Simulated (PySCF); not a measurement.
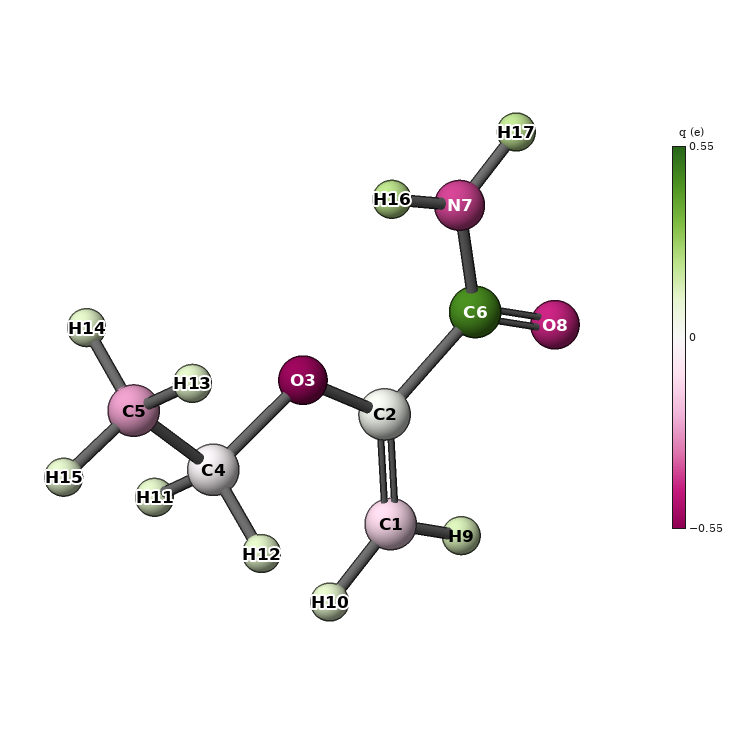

Atoms are coloured by their Mulliken charges. Computed geometry: GFN2-xTB optimisation. No frequency run is at hand to confirm it as a minimum. Level of theory: PBE0/pcSseg-1, gas phase (PySCF 2.14.0).

**Which atom carries the highest charge (most positive or least negative)?**

C6 (0.45 e).

**And the lowest?**

O3 (−0.52 e).

Give the Mulliken charges atom by atom.

| atom | value (e) |
| --- | --- |
| C1 | −0.13 |
| C2 | 0.02 |
| O3 | −0.52 |
| C4 | −0.02 |
| C5 | −0.26 |
| C6 | 0.45 |
| N7 | −0.39 |
| O8 | −0.43 |
| H9 | 0.14 |
| H10 | 0.12 |
| H11 | 0.12 |
| H12 | 0.12 |
| H13 | 0.12 |
| H14 | 0.12 |
| H15 | 0.12 |
| H16 | 0.21 |
| H17 | 0.20 |

Mulliken values depend strongly on the basis set and can even reverse the polarity of a bond.

Time and hardware: the PBE0/pcSseg-1 NMR shielding run behind this (17 atoms in its input) needed 25 s (wall time) on one thread of Arm Neoverse V2, with a peak memory of 0.82 GiB. The host was shared with other jobs.
